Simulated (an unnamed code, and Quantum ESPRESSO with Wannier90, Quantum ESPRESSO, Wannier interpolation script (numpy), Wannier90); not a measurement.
# 1T MoClI monolayer in the unnamed code and in Quantum ESPRESSO with Wannier90

Aim: run one cell of 1T MoClI monolayer through two programs and see how far the Hall conductivities agree, and at what cost.

Main program and level: unnamed code, and Quantum ESPRESSO with Wannier90; PBE with U = 1 eV on Mo, plane waves, spinors with spin–orbit coupling; Wannier interpolation.

### 1. Starting point

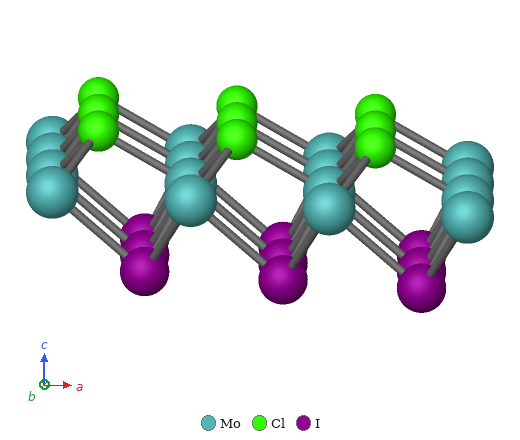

Start, viewed nearly edge on; molybdenum teal, chlorine green, iodine purple. 3×3×1 cells are drawn. Some periodic images of atoms are drawn too.

The cell holds 3 atoms: 1 Mo, 1 Cl and 1 I. Cell: a = 3.766 Å, b = 3.766 Å, c = 16.130 Å, α = 90.0°, β = 90.0°, γ = 120.0°. own sheet built from covalent radii, 13 A of vacuum; start for a relaxation. Vacuum lies along c.

 

### 2. Coarse relaxation

The built sheet is only a guess, so atoms and in-plane cell are relaxed first, cheaply: no spin–orbit coupling and a coarse mesh. The height of the cell is held.

The input, input.yaml:

```yaml
crystal:
  lattice:
    - [3.76614, 0.0, 0.0]
    - [-1.88307, 3.261573, 0.0]
    - [0.0, 0.0, 16.13]
  atoms:
    - { symbol: Mo, position: [0.0, 0.0, 0.5128934], spin: 2.0 }
    - { symbol: Cl, position: [0.33333333, 0.66666667, 0.59047898] }
    - { symbol: I, position: [0.66666667, 0.33333333, 0.39662762] }
magnetization:
  spin_polarized: true
kpoints:
  mp_grid: { grid: [5, 5, 1] }
scf:
  occupations: { method: fermi_dirac, width: 0.05 }
  max_iter: 100
hamiltonian:
  xc: pbe
  hubbard: { sites: [{ species: Mo, l: d, u_eff: 1.0 }] }
relax:
  adjacent_minimum: "off"
  f_tol: 0.05
  max_steps: 40
  cell: { fix: [c, alpha, beta] }
```

Command:

```
$ dft run input.yaml --threads 4 --pin off --max-ram 10240MiB --backend cpu --events-out ev --progress --plain --runs-dir out
```

Numbers of over 12 decimals in the logs are rounded to 6 here.

Log:

```text
Mo: projections on atomic orbitals take those of the free atom [Ar 3d10] 4s2 4p6 4d5 5s1, of charge +0.00 (hamiltonian.pseudopotentials.projection_atoms); the dataset's partial waves leave at most 6.0e-6 of an orbital's norm unspanned inside its sphere
[...]
cell:  # Å, volume = 200.6363 Å³
    - [3.789852, 1.755066537953483e-18, 0]
    - [-1.894926, 3.282108, 0]
    - [0, 0, 16.13]
  atoms:
    - { symbol: Mo, position: [-1.6834883738915856e-18, 0, 0.507583] }
    - { symbol: Cl, position: [0.333333, 0.666667, 0.591404] }
    - { symbol: I, position: [0.666667, 0.333333, 0.401013] }
[key lines of the parts left out:]
SCF converged after 8 iterations
Magnetization: 2.0000 μB (20.0000 up, 18.0000 down)
Free energy (F): -13547.598917 eV
Fermi energy:    1.675923 eV
P = ⅓ Tr σ = 0.0044 GPa (0.044 kbar)
```

The job ended after 8.9 s (4 threads of Arm Neoverse V2, shared host; peak memory 0.54 GiB).

Relaxation path:

```
step  energy less that of the first step (eV)  largest force component (eV/Å)  pressure (GPa)  volume (Å³)
   1                                   0.0000                          0.8027           -0.24       198.13
   2                                  -0.0448                          0.2457            0.49       197.52
   3                                  -0.0377                          0.3660           -0.51       201.06
   4                                  -0.0533                          0.0321            0.00       200.64
  5*                                  -0.0534                          0.0321            0.00       200.64
```

Relaxation steps marked * repeat the geometry before them on a plane-wave basis chosen anew for their cell, so energy and pressure can jump there. Relaxation step 3 was tried and not accepted.

The run keeps the 6 symmetry operations that it works with, so distortions that break them were not tested.

```
cell as run  before  after  change
      a (Å)   3.766  3.790  +0.6 %
      b (Å)   3.766  3.790  +0.6 %
```

The atoms that moved most (Å, along periodic axes as changes of fractional coordinates times the final cell, across vacuum about the mean position):

```csv
atom,dx,dy,dz,length
Mo1,0.000,0.000,-0.086,0.086
I3,0.000,0.000,0.071,0.071
Cl2,0.000,0.000,0.015,0.015
```

The relaxed structure:

```
Mo Cl I
1.0
     3.78985    0.00000    0.00000
    -1.89493    3.28211    0.00000
     0.00000    0.00000   16.13000
Mo Cl I
1 1 1
Direct
  0.00000 0.00000 0.50758
  0.33333 0.66667 0.59140
  0.66667 0.33333 0.40101
```

### 3. Relaxation

A finer mesh and a tighter force limit carry the relaxation on; a new start also renews the basis for the changed cell.

input.yaml, the sections that differ from step 2:

```yaml
crystal:
  lattice:
    - [3.7898524006, 0.0, 0.0]
    - [-1.8949262003, 3.2821084555, 0.0]
    - [0.0, 0.0, 16.13]
  atoms:
    - { symbol: Mo, position: [0.0, 0.0, 0.5075826819], spin: 2.0 }
    - { symbol: Cl, position: [0.3333333333, 0.6666666667, 0.591404127] }
    - { symbol: I, position: [0.6666666667, 0.3333333333, 0.4010131911] }
kpoints:
  mp_grid: { grid: [7, 7, 1] }
relax:
  adjacent_minimum: "off"
  f_tol: 0.01
  max_steps: 60
  cell: { fix: [c, alpha, beta] }
# magnetization, scf, hamiltonian: as in step 2
```

Log:

```text
[...]
Crystal: 3 atoms, lattice volume = 200.636 Å³
Basis set: ecut = 420 eV, 3941 PW (Γ), exchange–correlation on 54×54×216 points (8 copies of the dense FFT grid, shifted against one another)
Bands: 24, of which v1, the nominal top of the filled ones, is band 19 counted from 1 (18 counted from 0)
Symmetry: 6 space group operations
[...]
Occupation matrices written to <dir>
--- Relaxed structure (5 steps of the walk, 4 accepted, 1 SCFs on fresh bases) ---
[...]
cell:  # Å, volume = 203.4916 Å³
    - [3.816724, 0, 0]
    - [-1.908362, 3.305380, 0]
    - [0, 0, 16.13]
  atoms:
    - { symbol: Mo, position: [-3.713836698389537e-19, 0, 0.506902] }
    - { symbol: Cl, position: [0.333333, 0.666667, 0.590646] }
    - { symbol: I, position: [0.666667, 0.333333, 0.402452] }
[key lines of the parts left out:]
SCF converged after 9 iterations
Magnetization: 2.0000 μB (20.0000 up, 18.0000 down)
Free energy (F): -13547.612947 eV
Fermi energy:    1.584360 eV
P = ⅓ Tr σ = -0.0031 GPa (-0.031 kbar)
```

The job ended after 14 s (4 threads; peak memory 0.55 GiB).

Relaxation path:

```csv
step,energy less that of the first step (eV),largest force component (eV/Å),pressure (GPa),volume (Å³)
1,0.0000,0.1103,0.05,200.64
2,-0.0018,0.0482,0.14,202.28
3,0.0006,0.1644,-0.20,203.98
4,-0.0023,0.0130,0.01,203.24
5,-0.0023,0.0048,0.00,203.49
6*,-0.0024,0.0048,0.00,203.49
```

Relaxation steps marked * repeat the geometry before them on a plane-wave basis chosen anew for their cell, so energy and pressure can jump there. Relaxation step 3 was tried and not accepted.

Forces are held to the 6 operations that the run works with; a distortion that breaks them can't arise in this run.

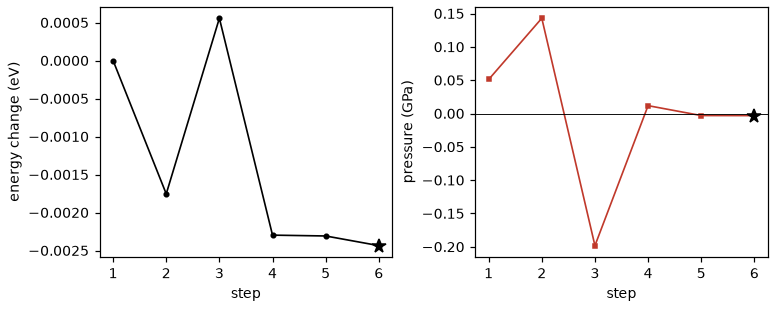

Energy and pressure along the relaxation. Stars mark steps on a basis chosen anew.

```
cell as run  before  after  change
      a (Å)   3.790  3.817  +0.7 %
      b (Å)   3.790  3.817  +0.7 %
```

The atoms that moved most (Å, along periodic axes as changes of fractional coordinates times the final cell, across vacuum about the mean position):

```csv
atom,dx,dy,dz,length
I3,0.000,0.000,0.023,0.023
Cl2,0.000,0.000,-0.012,0.012
Mo1,0.000,0.000,-0.011,0.011
```

Final coordinates:

```cif
data_structure
_symmetry_space_group_name_H-M 'P 1'
_symmetry_Int_Tables_number 1
_cell_length_a 3.8167
_cell_length_b 3.8167
_cell_length_c 16.1300
_cell_angle_alpha 90.000
_cell_angle_beta 90.000
_cell_angle_gamma 120.000
_cell_volume 203.49
loop_
_atom_site_label
_atom_site_type_symbol
_atom_site_fract_x
_atom_site_fract_y
_atom_site_fract_z
_atom_site_occupancy
Mo1 Mo 0.00000 0.00000 0.50690 1
Cl2 Cl 0.33333 0.66667 0.59065 1
I3 I 0.66667 0.33333 0.40245 1
```

The relaxations use PAW potentials, the runs below norm-conserving ones.

### 4. The state with spin–orbit coupling, the unnamed code

Without spin–orbit coupling the anomalous Hall conductivity of a collinear magnet vanishes, so the run uses two-component states. It also sets the energy scale for the windows of the Wannier step. With the coupling on, the direction of the moments lowers the symmetry and decides which components may be finite. A path through the zone is solved too, as a test for the model.

Starting order: parallel moments, majority spin along (0.00, 0.00, 1.00).

The input, input.yaml:

```yaml
crystal:
  lattice:
    - [3.8167240952, 0.0, 0.0]
    - [-1.9083620476, 3.3053800257, 0.0]
    - [0.0, 0.0, 16.13]
  atoms:
    - { symbol: Mo, position: [0.0, 0.0, 0.5069020205], spin: 2.0, spin_axis: [0.0, 0.0, 1.0] }
    - { symbol: Cl, position: [0.3333333333, 0.6666666667, 0.59064569] }
    - { symbol: I, position: [0.6666666667, 0.3333333333, 0.4024522895] }
kpoints:
  mp_grid: { grid: [6, 6, 1] }
  band_path:
    path:
      - [0.0, 0.0, 0.0]
      - [0.5, 0.0, 0.0]
      - [0.3333333333, 0.3333333333, 0.0]
      - [0.0, 0.0, 0.0]
    npoints: 15
scf:
  occupations: { method: fermi_dirac, width: 0.05 }
  n_extra_bands: 10
  max_iter: 120
hamiltonian:
  xc: pbe
  pseudopotentials: { kind: nc_fr }
  hubbard: { sites: [{ species: Mo, l: d, u_eff: 1.0 }] }
magnetization:
  noncollinear: true
  spin_orbit: true
basis:
  ecutwfc: 870.0
output:
  write_bands: true
  eigenvalues: true
checkpoint:
  write: ck
```

Log:

```text
Warning: basis.ecutwfc = 870 eV is below the records' recommended 1088.45545 eV, and the density's cutoff is lower with it unless basis.ecutrho_ratio is high enough to keep the records' density cutoff: compare with a run at a higher cutoff
[...]
Crystal: 3 atoms, lattice volume = 203.492 Å³
Basis set: ecut = 870 eV, 11819 PW (Γ)
[...]
k-point 0: bands = [... 24 lower, -0.8467, -0.8054, -0.4745, 0.7933, 0.8820, 1.4912, 2.3123, 2.5393, ... 6 higher]
  k-point 1: bands = [... 24 lower, -0.8644, -0.3745, -0.0843, 0.7908, 1.3288, 1.7746, 1.8850, 2.3497, ... 6 higher]
  k-point 2: bands = [... 24 lower, -1.1286, -0.0673, 0.1298, 0.5143, 1.9573, 2.1905, 2.2657, 2.4414, ... 6 higher]
  k-point 9: bands = [... 24 lower, -0.5383, -0.2161, 0.2627, 1.7553, 1.7647, 1.8466, 1.9779, 2.5822, ... 6 higher]
Occupation matrices written to <dir>
[key lines of the parts left out:]
SCF converged after 18 iterations
Magnetization: |M| = 1.9978 μB,  M = (+0.0000, +0.0000, +1.9978) μB
Free energy (F): -2709.923626 eV
Fermi energy:    1.230766 eV
```

The job ended after 63 s (4 threads; peak memory 2.5 GiB; 4.2 min of CPU time).

Read from the output:

```
Fermi energy  : 1.231 eV
magnetization : 1.998 μB
```

The run ends ferromagnetic, in the typed pattern.

The cutoff lies under the one recommended for these potentials, to save time; total energies need not be converged at it.

### 5. Topological invariants

The run restarts from the converged density, follows the filled states over planes of the zone, and reads parities where the symmetry of the state allows it.

input.yaml, the sections that differ from step 4:

```yaml
kpoints:
  mp_grid: { grid: [6, 6, 1] }
checkpoint:
  read: ck
output:
  topological_invariants: true
# crystal, scf, hamiltonian, magnetization, basis: as in step 4
```

Log:

```text
[...]
Crystal: 3 atoms, lattice volume = 203.492 Å³
Basis set: ecut = 870 eV, 11819 PW (Γ)
Bands: 38, of which v1, the nominal top of the filled ones, is band 28 counted from 1 (27 counted from 0)
Symmetry: 3 space group operations + 3 with time reversal
[...]
k-points: 10 of 36 (time reversal used)
[...]
the run has no time-reversal symmetry; each plane has a Chern number C
  bands 28 and 29 are separated throughout the plane, as estimated from the states at the SCF's k-points
  smallest direct gap kept (no minimum is searched for): 0.0094 eV, known to 2.6e-4 eV, at k = (-0.3333, -0.3333, 0.0000) in reciprocal vectors
  plane       C
  k3 = 0      1
[key lines of the parts left out:]
Converged-ψ floor refinement (derivative, response, wavefunction or occupation consumer): ⟨swp⟩=9.3  Hψ=1830  notcnv=0
SCF converged after 3 iterations
Magnetization: |M| = 1.9978 μB,  M = (+0.0000, -0.0000, +1.9978) μB
Free energy (F): -2709.923626 eV
Fermi energy:    1.230747 eV
```

Wall time 66 s (4 threads); peak memory 4.1 GiB.

Planes of the zone:

```
normal   place          result
    b3  centre  Chern number 1
```

A finite Chern number means a quantised Hall conductance where the Fermi energy lies in the gap. But these bands overlap the next ones in energy by 0.87 eV, so the system conducts: the index belongs to the lowest 28 bands, and no quantised response follows.

### 6. Overlaps and projections

Hall sums need up to millions of k-points, far too many to solve directly. Wannier functions carry the Hamiltonian from a coarse mesh to any point. States in the frozen window are kept exactly on the mesh, and the wide outer window gives the s and p orbitals states to project on.

Trial orbitals: Mo 5s, Mo 4d, Cl 3s, Cl 3p, I 5s and I 5p (28 spinor functions). The windows are counted from the Fermi energy of the run before: outer to 10.0 eV above it, frozen to 1.9 eV.

input.yaml, the sections that differ from step 5:

```yaml
checkpoint:
  read: ck
  post_process_only: true
output:
  wannier:
    kmesh: [4, 4, 1]
    projections:
      - { species: Mo, l: s, shell: 5 }
      - { species: Mo, l: d, shell: 4 }
      - { species: Cl, l: s, shell: 3 }
      - { species: Cl, l: p, shell: 3 }
      - { species: I, l: s, shell: 5 }
      - { species: I, l: p, shell: 5 }
    seedname: w
    disentanglement:
      window: [-16.18, 11.23]
      frozen_window: [-16.18, 3.17]
      conv_tol: 1.0e-07
      mix: 0.5
    minimise: true
    conv_tol: 1.0e-05
    max_iter: 1500
    write_tb: true
    ahc: { kmesh: [16, 16, 1], sigma_tolerance_s_per_cm: 25.0 }
# crystal, kpoints, scf, hamiltonian, magnetization, basis: as in step 5
```

Log:

```text
[...]
davidson cushion auto → off  (block headroom 10 ≥ Hubbard manifold empty extent 5; pin scf.eigensolver.cushion to override)
Crystal: 3 atoms, lattice volume = 203.492 Å³
Basis set: ecut = 870 eV, 11819 PW (Γ)
Bands: 38, of which v1, the nominal top of the filled ones, is band 28 counted from 1 (27 counted from 0)
Symmetry: 3 space group operations + 3 with time reversal
[...]
WARN: <dir> 172 periodic images of 172 elements of H(R) lie 4.88e-4 to 1.95e-3 Å beyond their element's nearest image, near the 9.77e-4 Å window within which an element is shared among its images; whether they share it moves the interpolated H(k) by 4.6e-2 eV (Frobenius norm, root mean square over the Brillouin zone); at the model's own mesh points H(k) does not change
[key lines of the parts left out:]
Magnetization: |M| = 1.9978 μB,  M = (+0.0000, -0.0000, +1.9978) μB
Free energy (F): -2709.923626 eV
Fermi energy:    1.230766 eV
```

The job ended after 87 s (4 threads; peak memory 2.4 GiB; 5.7 min of CPU time).

Numbers from this step:

```
gauge-invariant spread                         : 35.06 Å²
total spread                                   : 40.93 Å²
line searches of the spread                    : 56
subspace iterations                            : 148
mean miss of frozen states between mesh points : 0.008543 eV
```

The run warns that some states missed the solver's threshold; the test on the path below shows whether that reached the model.

(Part 1 of 3 ends here.)

[Logs and program files are shortened in this print: banners, set-up blocks, solver, clock and traceback lines can be left out without a mark of their own.]

[Logs are printed without paths, hosts, clocks, repeated set-up lines and the standing remarks that a program may print on its own settings, such as how far it seeks lower states.]

[Hosts, paths, dates, database ids (printed as entryN), source tags and the programs' standing remarks are cut or masked in the printed files.]

[Where a cell is said to come from a database of computed structures, the database is the Materials Project.]

[Lattice constants of own cells that a recipe calls measured were typed without a cited source.]

[This study's Quantum ESPRESSO runs used version 7.5.]
